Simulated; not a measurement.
# Simulated STM of 1T-GeCl2, 3 layers, AB

What would an STM show on 1T-GeCl2, 3 layers, AB at several biases?

Method: plane-wave DFT, r2SCAN-D4, built-in PAW, in the first sound run; inputs show where later runs differ.

### 1. The starting structure

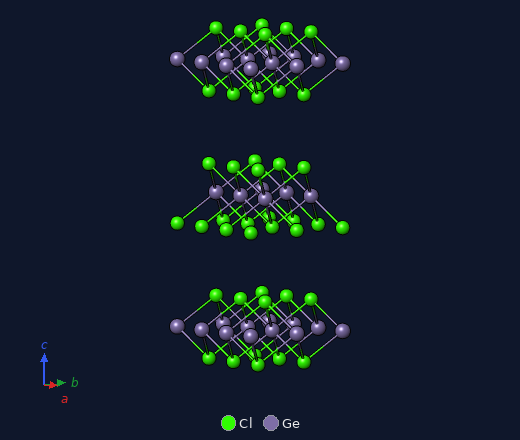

The cell as given, from the side, with the c axis up (chlorine green, germanium purple). 3×2×1 cells are drawn. Bonds to atoms that aren't drawn are left out. Some periodic images of atoms are drawn too.

The cell holds 9 atoms: 6 Cl and 3 Ge. Its edges and angles: a = 3.039 Å, b = 3.039 Å, c = 58.965 Å, α = 90.0°, β = 90.0°, γ = 120.0°. Vacuum lies along c.

### 2. Relaxation

The starting cell is a guess, so the in-plane lattice and the atoms are relaxed first, with the slab cut off from its images along the normal.

The input, input.yaml:

```yaml
crystal:
  lattice:
    - [3.03854, 0.0, 0.0]
    - [-1.51927, 2.6314528304, 0.0]
    - [0.0, 0.0, 58.9649015479]
  atoms:
    - { symbol: Cl, position: [0.6666666667, 0.3333333333, 0.3815829317] }
    - { symbol: Ge, position: [0.0, 0.0, 0.4035307384] }
    - { symbol: Cl, position: [0.3333333333, 0.6666666667, 0.425478545] }
    - { symbol: Cl, position: [0.0, 0.0, 0.4780521934] }
    - { symbol: Ge, position: [0.3333333333, 0.6666666667, 0.5] }
    - { symbol: Cl, position: [0.6666666667, 0.3333333333, 0.5219478066] }
    - { symbol: Cl, position: [0.6666666667, 0.3333333333, 0.574521455] }
    - { symbol: Ge, position: [0.0, 0.0, 0.5964692616] }
    - { symbol: Cl, position: [0.3333333333, 0.6666666667, 0.6184170683] }
  periodic: [true, true, false]
kpoints:
  mp_grid: { grid: [10, 10, 1] }
hamiltonian:
  xc: r2scan
  dispersion: d4
scf:
  occupations: { method: fermi_dirac, width: 0.05 }
  convergence: { dr2_threshold: 1.0e-09 }
relax:
  f_tol: 0.015
  max_steps: 90
  cell: {}
output:
  write_potential: true
  write_density: true
  volumetric_format: npy
```

Run with:

```bash
$ dft run input.yaml --threads 4 --pin off --max-ram 6144MiB --backend cpu --events-out ev --progress --plain --runs-dir out
```

Numbers of over 12 decimals in the logs are rounded to 6 here.

Log:

```text
Warning: relax.cell: scf.convergence.dr2_threshold = 1e-9 eV is looser than the 1.56708015578e-10 eV advised for a relaxation that steers and ends on the stress (1e-10 eV for each atom of the cell: 9, times the square of relax.cell.stress_2d_tol = 0.05 N/m over 24.0 Å (the atoms' height at the walk's start and 5 Å past either face), 2.086e-2 GPa, over a crystal's default 0.05). What an SCF threshold leaves in a stress goes as its square root, and in the free energy as the threshold itself, and one threshold admits the most on a small cell: [figures from the program's tests cut] Set scf.convergence.dr2_threshold to 1.56708015578e-10 eV or tighter. [rest of the remark cut]
Engine: dft, x86_64-unknown-linux-gnu
Pseudopotentials: kind: paw
Pseudopotential: Cl, paw, valence charge 7, recommended cutoff 500 eV (meta_gga), Cl.paw
Pseudopotential: Ge, paw, valence charge 14, recommended cutoff 500 eV (meta_gga), Ge.paw
Functional definition: r2SCAN
  parameter k0 = 0.174
  parameter k1 = 0.065
  parameter a1 = 4.9479
  exchange = r2scan_x(k0 = k0, k1 = k1, a1 = a1)
  correlation = r2scan_c
Crystal: 9 atoms, lattice volume = 471.470 Å³
Basis set: ecut = 500 eV, 12131 PW (Γ), exchange–correlation on 96×96×1728 points (64 copies of the dense FFT grid, shifted against one another)
Bands: 51, of which v1, the nominal top of the filled ones, is band 42 counted from 1 (41 counted from 0)
Symmetry: 6 space group operations
Space group: P3m1 (ITA 156), of the structure as read, at distance tolerance 7.8e-5 Å
k-points: 14 of 100 (time reversal used)
Non-local potential: Cl, projectors of the file, l = 0: 2, l = 1: 2, l = 2: 2
Non-local potential: Ge, projectors of the file, l = 0: 2, l = 1: 2, l = 2: 3, l = 3: 1
PAW form: soft (Blöchl's): semilocal exchange-correlation on the pseudo side does not see the compensation charge
PAW frozen core: Cl, regenerated for the run's functional (the file was generated under x = pbe(κ = 0.804, μ = 0.219515), c = pbe(β = 0.066725))
PAW frozen core: Ge, regenerated for the run's functional (the file was generated under x = pbe(κ = 0.804, μ = 0.219515), c = pbe(β = 0.066725))
PAW one-centre angular grid: Cl, 302 points (default); XC on 160 Gauss nodes
PAW one-centre angular grid: Ge, 590 points (default); XC on 160 Gauss nodes
Initial density: superposition of atomic densities (neutral atoms: chi_scale 0, normalization atom), corrected by the library's trained network
Initial wavefunctions: pseudopotential atomic-orbital guess
Functional: x = r2scan, c = r2scan; τ floored in thin density (d = 2e-4 eV/Å³)
SCF iter   1: F=—  HF=-19398.609967 eV  |F-HF|=—  |Δ(HF+E_count)|=         —  Δρ=5.56e-3  dr2=1.87e-1  dr2_τ=1.55e-1  ethr=1.77e-3  ⟨swp⟩=19.3  Hψ=5853  notcnv=0  defer=1
preconditioner: auto → Resta (q_TF=auto, 2.047 Å⁻¹)  ε∞=1.9  [insulator: Δε(μ)=0.503 eV  Ē_g=13.097 eV  σ=0.050 eV  W_gap=0.98  n_scr=38 (ndim 8)  ℏωp=12.2 eV  f_vac=0.705  D(μ)=0.01/eV (n_scr^D=0)  ε∞_Penn≈1.9  vacuum switching on, ρ_ref=1.2e-2 e/Å³]
SCF iter   2: F=—  HF=-19398.994356 eV  |F-HF|=—  |Δ(HF+E_count)|=   3.84e-1  Δρ=3.33e-3  dr2=5.36e-2  dr2_τ=2.66e-3  ethr=2.23e-4  ⟨swp⟩=4.7  Hψ=1934  notcnv=0  defer=25
SCF iter   3: F=—  HF=-19399.004058 eV  |F-HF|=—  |Δ(HF+E_count)|=   9.70e-3  Δρ=2.16e-3  dr2=1.06e-1  dr2_τ=1.46e-3  ethr=6.38e-5  ⟨swp⟩=5.2  Hψ=2070  notcnv=0  defer=26
SCF iter   4: F=—  HF=-19398.997699 eV  |F-HF|=—  |Δ(HF+E_count)|=   6.36e-3  Δρ=1.33e-3  dr2=1.55e-2  dr2_τ=3.09e-4  ethr=6.38e-5  ⟨swp⟩=4.9  Hψ=1271  notcnv=0  defer=28
SCF iter   5: F=—  HF=-19398.998814 eV  |F-HF|=—  |Δ(HF+E_count)|=   1.11e-3  Δρ=3.84e-4  dr2=1.58e-3  dr2_τ=2.29e-5  ethr=1.85e-5  ⟨swp⟩=3.1  Hψ=1085  notcnv=0  defer=26
SCF iter   6: F=—  HF=-19398.999036 eV  |F-HF|=—  |Δ(HF+E_count)|=   2.22e-4  Δρ=1.61e-4  dr2=7.77e-4  dr2_τ=1.16e-5  ethr=1.88e-6  ⟨swp⟩=3.9  Hψ=1622  notcnv=0  defer=24
SCF iter   7: F=—  HF=-19398.998980 eV  |F-HF|=—  |Δ(HF+E_count)|=   5.55e-5  Δρ=8.13e-5  dr2=2.27e-5  dr2_τ=6.78e-7  ethr=9.25e-7  ⟨swp⟩=2.4  Hψ=921  notcnv=0  defer=24
SCF iter   8: F=—  HF=-19398.999001 eV  |F-HF|=—  |Δ(HF+E_count)|=   2.01e-5  Δρ=4.29e-5  dr2=6.01e-5  dr2_τ=7.36e-7  ethr=2.70e-8  ⟨swp⟩=3.5  Hψ=1785  notcnv=0  defer=24
SCF iter   9: F=—  HF=-19398.998997 eV  |F-HF|=—  |Δ(HF+E_count)|=   3.39e-6  Δρ=3.38e-5  dr2=2.18e-5  dr2_τ=3.41e-7  ethr=2.70e-8  ⟨swp⟩=2.9  Hψ=979  notcnv=0  defer=24
SCF iter  10: F=—  HF=-19398.998996 eV  |F-HF|=—  |Δ(HF+E_count)|=   1.54e-6  Δρ=1.71e-5  dr2=1.99e-6  dr2_τ=1.59e-8  ethr=2.60e-8  ⟨swp⟩=2.6  Hψ=1007  notcnv=0  defer=24
SCF iter  11: F=—  HF=-19398.999032 eV  |F-HF|=—  |Δ(HF+E_count)|=   3.60e-5  Δρ=2.61e-6  dr2=3.89e-8  dr2_τ=2.35e-9  ethr=2.37e-9  ⟨swp⟩=3.1  Hψ=1599  notcnv=0  defer=26
SCF iter  12: F=—  HF=-19398.999032 eV  |F-HF|=—  |Δ(HF+E_count)|=   2.58e-8  Δρ=8.40e-7  dr2=9.98e-9  dr2_τ=3.22e-10  ethr=4.64e-11  ⟨swp⟩=3.9  Hψ=1944  notcnv=0  defer=24
SCF iter  13: F=—  HF=-19398.999032 eV  |F-HF|=—  |Δ(HF+E_count)|=   2.95e-9  Δρ=8.58e-7  dr2=1.91e-8  dr2_τ=1.98e-10  ethr=1.19e-11  ⟨swp⟩=3.2  Hψ=1526  notcnv=0  defer=23
SCF iter  14: F=—  HF=-19398.999032 eV  |F-HF|=—  |Δ(HF+E_count)|=   1.59e-9  Δρ=5.00e-7  dr2=2.23e-9  dr2_τ=1.92e-11  ethr=1.19e-11  ⟨swp⟩=2.7  Hψ=968  notcnv=0  defer=23
SCF iter  15: F=-19398.999032 eV  HF=-19398.999032 eV  |F-HF|=1.39e-9  |Δ(HF+E_count)|=  1.13e-10  Δρ=2.25e-7  dr2=4.78e-10  dr2_τ=3.19e-12  ethr=1.19e-12  ⟨swp⟩=12.1  Hψ=5849  notcnv=0
SCF 1 converged in 15 iterations: F = -19398.999032 eV  dr2 = 4.78e-10
  greatest PAW one-centre occupation: 0.999 electrons in one spin orbital (limit 2), on the Ge atom at site 1 (counted from 0), in its partial waves of l = 2
relax step   1: F+E_penalty+E_count = -19398.99903154 eV  Δ(F+E_penalty+E_count) = +0.000e0 eV  max|allowed force component| = 7.222e0 eV/Å  Δτ_max = 0.0000 Å  P = +152.007 N/m  Ω = 471.470 Å³  fix = [c, alpha, beta]  reactions: c +0.000 N/m  (15 SCF iters, accepted)
Crystal: 9 atoms, lattice volume = 518.449 Å³
Basis set: ecut = 500 eV, 13097 PW (Γ), exchange–correlation on 96×96×1728 points (64 copies of the dense FFT grid, shifted against one another)
Initial density: handed on by an earlier stage of this run
Initial wavefunctions: those handed on with the density
iter 1 solved again at ethr=8.44e-4 eV; its pass at ethr=3.10e-3 eV (dr2=7.09e-1 eV) is discarded
SCF iter   1: F=—  HF=-19408.441538 eV  |F-HF|=—  |Δ(HF+E_count)|=         —  Δρ=7.47e-3  dr2=7.23e-1  dr2_τ=1.95e0  ethr=8.44e-4  ⟨swp⟩=1.6  Hψ=4776  notcnv=0
[...]
relax step  12: F+E_penalty+E_count = -19417.67792461 eV  Δ(F+E_penalty+E_count) = -7.172e-2 eV  max|allowed force component| = 9.635e-4 eV/Å  Δτ_max = 0.0000 Å  P = +1.316 N/m  Ω = 750.857 Å³  fix = [c, alpha, beta]  reactions: c +0.000 N/m  stress off target by 1.32e0 N/m on what of the cell is left free  SCF on the basis re-selected at this cell (its energy is not comparable with the rows above)  (10 SCF iters)
relax step  13: F+E_penalty+E_count = -19417.68767890 eV  Δ(F+E_penalty+E_count) = -9.754e-3 eV  max|allowed force component| = 1.619e-2 eV/Å  Δτ_max = 0.0239 Å  P = +0.377 N/m  Ω = 761.669 Å³  energy of the carried Pulay correction = -4.795e-4 eV  fix = [c, alpha, beta]  reactions: c +0.000 N/m  (10 SCF iters, accepted)
relax step  14: F+E_penalty+E_count = -19417.68533146 eV  Δ(F+E_penalty+E_count) = +2.347e-3 eV  max|allowed force component| = 1.130e-2 eV/Å  Δτ_max = 0.0598 Å  P = -0.766 N/m  Ω = 778.854 Å³  energy of the carried Pulay correction = -1.230e-3 eV  fix = [c, alpha, beta]  (10 SCF iters, rejected (line search))
relax step  15: F+E_penalty+E_count = -19417.68945581 eV  Δ(F+E_penalty+E_count) = -1.777e-3 eV  max|allowed force component| = 5.762e-3 eV/Å  Δτ_max = 0.0290 Å  P = +0.058 N/m  Ω = 767.560 Å³  energy of the carried Pulay correction = -7.384e-4 eV  fix = [c, alpha, beta]  reactions: c +0.000 N/m  (10 SCF iters, accepted)
relax step  16: F+E_penalty+E_count = -19417.68969185 eV  Δ(F+E_penalty+E_count) = -2.360e-4 eV  max|allowed force component| = 1.657e-3 eV/Å  Δτ_max = 0.0301 Å  P = -0.018 N/m  Ω = 769.261 Å³  energy of the carried Pulay correction = -8.129e-4 eV  fix = [c, alpha, beta]  reactions: c -0.000 N/m  (10 SCF iters, accepted)
iter 1 solved again at ethr=2.01e-7 eV; its pass at ethr=3.10e-3 eV (dr2=1.69e-4 eV) is discarded
SCF iter   1: F=—  HF=-19417.689906 eV  |F-HF|=—  |Δ(HF+E_count)|=         —  Δρ=4.61e-5  dr2=4.68e-7  dr2_τ=9.44e-7  ethr=2.01e-7  ⟨swp⟩=5.0  Hψ=6590  notcnv=0
preconditioner: auto → Resta (q_TF=auto, 1.886 Å⁻¹)  ε∞=1.9  [insulator: Δε(μ)=2.918 eV  Ē_g=10.287 eV  σ=0.050 eV  W_gap=1.00  n_scr=64 (ndim 8)  ℏωp=9.8 eV  f_vac=0.690  D(μ)=0.00/eV (n_scr^D=0)  ε∞_Penn≈1.9  vacuum switching on, ρ_ref=7.7e-3 e/Å³]
SCF iter   2: F=—  HF=-19417.690225 eV  |F-HF|=—  |Δ(HF+E_count)|=   3.20e-4  Δρ=2.36e-5  dr2=1.87e-7  dr2_τ=2.90e-6  ethr=5.58e-10  ⟨swp⟩=4.2  Hψ=2126  notcnv=0
SCF iter   3: F=—  HF=-19417.690483 eV  |F-HF|=—  |Δ(HF+E_count)|=   2.57e-4  Δρ=7.73e-6  dr2=2.85e-8  dr2_τ=1.46e-7  ethr=2.23e-10  ⟨swp⟩=3.1  Hψ=1668  notcnv=0
SCF iter   4: F=—  HF=-19417.690542 eV  |F-HF|=—  |Δ(HF+E_count)|=   5.91e-5  Δρ=8.66e-7  dr2=1.82e-8  dr2_τ=1.30e-9  ethr=3.39e-11  ⟨swp⟩=4.0  Hψ=1808  notcnv=0
SCF iter   5: F=—  HF=-19417.690542 eV  |F-HF|=—  |Δ(HF+E_count)|=   6.25e-7  Δρ=3.73e-7  dr2=2.82e-9  dr2_τ=6.94e-11  ethr=2.16e-11  ⟨swp⟩=2.5  Hψ=1004  notcnv=0
SCF iter   6: F=-19417.690542 eV  HF=-19417.690542 eV  |F-HF|=1.47e-9  |Δ(HF+E_count)|=   1.68e-8  Δρ=1.28e-7  dr2=3.06e-10  dr2_τ=1.50e-11  ethr=1.19e-12  ⟨swp⟩=12.0  Hψ=4955  notcnv=0
SCF 17 converged in 6 iterations: F = -19417.690542 eV  dr2 = 3.06e-10
relax step  17: F+E_penalty+E_count = -19417.69054238 eV  Δ(F+E_penalty+E_count) = -8.505e-4 eV  max|allowed force component| = 1.609e-3 eV/Å  Δτ_max = 0.0000 Å  P = -0.015 N/m  Ω = 769.261 Å³  fix = [c, alpha, beta]  reactions: c -0.000 N/m  stress off target by 1.45e-2 N/m on what of the cell is left free  SCF on the basis re-selected at this cell (its energy is not comparable with the rows above)  (6 SCF iters)
basis re-selected at this cell: Δ(F+E_penalty+E_count) = -8.505e-4 eV, ΔP = +0.004 N/m vs the last step (what re-selecting the basis moved, of the pressure what is left beyond the Pulay correction that the steps carried, after the strain that the cell walked since its last selection, with what the two solves' SCF thresholds leave and, on support functions, any second-order correction that the steps lacked; it is no m [...]
WARN: The output density's exchange-correlation potential varies sharply where the density is thin. Do not read a vacuum level from v_tot or v_xc, or from such a field of the output density. On a cell that repeats whose density bears no net charge and no dipole along the vacuum's axis use v_es (v_loc + v_h of the components); under efield.dipole_correction with no amplitude use v_es + v_field, which holds any externa [...]
SCF converged after 6 iterations
Free energy (F): -19417.690542 eV
Harris-Foulkes:  -19417.690542 eV  (|F-HF|=1.47e-9)
Internal energy: -19417.690542 eV  (E = F + TS)
E sigma→0 (E₀):  -19417.690542 eV
Fermi energy:    -5.637960 eV
--- Per-component energies (eV) ---
  E_band       = -1642.422140
  E_kinetic    = 1282.799458
  E_local      = -434424.497450  (includes V_loc(G=0)·N_el)
  E_nonlocal   = 1406.458889
  E_hartree    = 215970.532478
  E_xc         = -826.579025
  E_vxc        = -1005.467088  (∫ρ·V_xc dr)
  E_paw        = -10073.821441  (= ΣΔE_a)
  E_vpaw       = -897.615765  (= ΣTr[D̂ρ^β])
  E_aug_tail   = 0.000269  (compensation charges beyond the density's cutoff)
  E_vtau       = 54.826970  (kinetic-family band-sum trace: ∫τ·v_τ [+ j·A + Jᵃ·Aᵃ] dr)
  E_ewald      = 207252.162529
  E_disp       = -0.670511  (pairwise vdW)
  E_core_change = -4.075738  (= ΣΔE_core)
  E_smearing   = -0.000000  (= −TS)
  E_closure    = 0.000000  (closes the sum)
  Σ components = -19417.690542   (vs F -19417.690542, Δ=0.00e0)
--- Forces (eV/Å), atoms counted from 1 ---
  atom   1  Cl     0.00000000    -0.00000000     0.00159917
  atom   2  Ge     0.00000000    -0.00000000     0.00112484
  atom   3  Cl     0.00000000     0.00000000     0.00031588
  atom   4  Cl     0.00000000    -0.00000000     0.00053405
  atom   5  Ge     0.00000000     0.00000000    -0.00058429
  atom   6  Cl     0.00000000     0.00000000    -0.00096262
  atom   7  Cl     0.00000000    -0.00000000    -0.00035304
  atom   8  Ge     0.00000000    -0.00000000    -0.00069473
  atom   9  Cl     0.00000000     0.00000000    -0.00106356
  max |Σ_I F_I| component: 8.43e-5 eV/Å
--- 2D stress c σ (N/m, compression-positive) ---
       -0.014519       0.000000      -0.000000
        0.000000      -0.014519      -0.000000
       -0.000000      -0.000000      -0.000000
  P = ½ c Tr σ = -0.0145 N/m
--- Band table (eV; the first three rows and the last of 14) ---
  k-point 0: bands = [... 38 lower, -8.9038, -8.0112, -7.7252, -7.4551, -4.2549, -4.2102, -4.1715, -2.8792, ... 5 higher]
  k-point 1: bands = [... 38 lower, -8.8635, -7.6823, -7.5067, -7.3391, -3.9497, -3.9124, -3.8791, -2.9841, ... 5 higher]
  k-point 2: bands = [... 38 lower, -8.8610, -7.3826, -7.3213, -7.2573, -3.5981, -3.5008, -3.4116, -2.7609, ... 5 higher]
  k-point 13: bands = [... 38 lower, -8.9934, -7.2498, -7.2180, -7.1725, -2.4589, -2.3322, -2.2888, -2.2509, ... 5 higher]
--- Relaxed structure (15 steps of the walk, 14 accepted, 2 SCFs on fresh bases) ---
  F+E_penalty+E_count = -19417.69054238 eV   max|allowed force component| = 1.609e-3 eV/Å   (the final SCF, on the basis selected at the relaxed cell)
  cell:  # Å, volume = 769.2614 Å³
    - [3.881279, 0, 0]
    - [-1.940639, 3.361286, 0]
    - [0, 0, 58.9649015479]
  atoms:
    - { symbol: Cl, position: [0.666667, 0.333333, 0.369793] }
    - { symbol: Ge, position: [-2.1237615151153557e-17, 0, 0.394994] }
    - { symbol: Cl, position: [0.333333, 0.666667, 0.420123] }
    - { symbol: Cl, position: [-1.7282462614532503e-17, 0, 0.471105] }
    - { symbol: Ge, position: [0.333333, 0.666667, 0.496246] }
    - { symbol: Cl, position: [0.666667, 0.333333, 0.521434] }
    - { symbol: Cl, position: [0.666667, 0.333333, 0.583593] }
    - { symbol: Ge, position: [3.0577265708772894e-17, 0, 0.608760] }
    - { symbol: Cl, position: [0.333333, 0.666667, 0.633952] }
```

The job ended after 5 min (4 threads of Intel Xeon Platinum 8488C (Sapphire Rapids), shared host; peak memory 2.9 GiB).

The steps of the relaxation:

```csv
step,energy less that of the first step (eV),largest force component (eV/Å),volume (Å³)
1,0.0000,7.2216,471.47
2,-10.1958,4.0175,518.45
3,-14.8860,1.6992,560.80
4,-16.9002,0.7687,612.02
5,-17.9676,0.2791,665.48
6,-18.4693,0.2004,722.67
7,-18.5929,0.0551,759.04
8,-18.6049,0.0305,750.06
9,-18.6063,0.0226,751.31
10,-18.6068,0.0451,750.70
11,-18.6072,0.0019,750.86
12*,-18.6789,0.0010,750.86
13,-18.6886,0.0162,761.67
14,-18.6863,0.0113,778.85
15,-18.6904,0.0058,767.56
16,-18.6907,0.0017,769.26
17*,-18.6915,0.0016,769.26
```

Relaxation steps marked * repeat the geometry before them on a plane-wave basis chosen anew for their cell, so energy and pressure can jump there. Relaxation step 14 was tried and not accepted.

The run keeps the 6 symmetry operations that it works with, so distortions that break them were not tested.

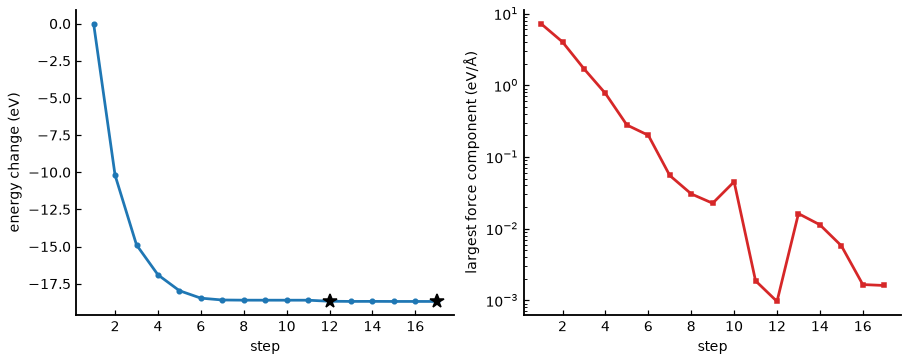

Energy and largest force along the relaxation. Stars mark steps on a basis chosen anew.

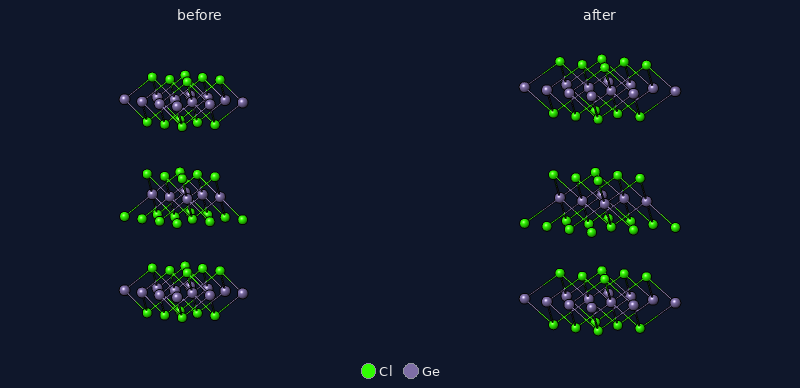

Before and after, at one scale. Bonds to atoms that aren't drawn are left out.

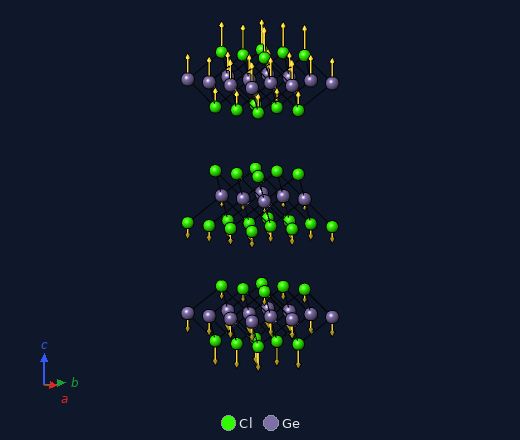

Displacements in the relaxation, exaggerated, measured against the changing cell; the longest in the cell stands for 0.92 Å. Bonds to atoms that aren't drawn are left out. 3×2×1 cells are drawn. Some periodic images of atoms are drawn too.

| cell as run | before | after | change |
| --- | --- | --- | --- |
| a (Å) | 3.039 | 3.881 | +27.7 % |
| b (Å) | 3.039 | 3.881 | +27.7 % |

The atoms that moved most (Å, along periodic axes as changes of fractional coordinates times the final cell, across vacuum about the mean position):

```csv
atom,dx,dy,dz,length
Cl9,0.000,0.000,0.916,0.916
Ge8,0.000,0.000,0.725,0.725
Cl1,0.000,0.000,-0.695,0.695
Cl7,0.000,0.000,0.535,0.535
Ge2,0.000,0.000,-0.503,0.503
Cl4,0.000,0.000,-0.410,0.410
Cl3,0.000,0.000,-0.316,0.316
Ge5,0.000,0.000,-0.221,0.221
```

This step gave:

* gap on the k-mesh: 2.918 eV

The lattice constant a goes from 3.039 to 3.881 Å.

[end of part 1 of 3]

[Logs are printed without paths, hosts, clocks, repeated set-up lines and the standing remarks that a program may print on its own settings, such as how far it seeks lower states.]

[Hosts, paths, dates, database ids (printed as entryN), source tags and the programs' standing remarks are cut or masked in the printed files.]
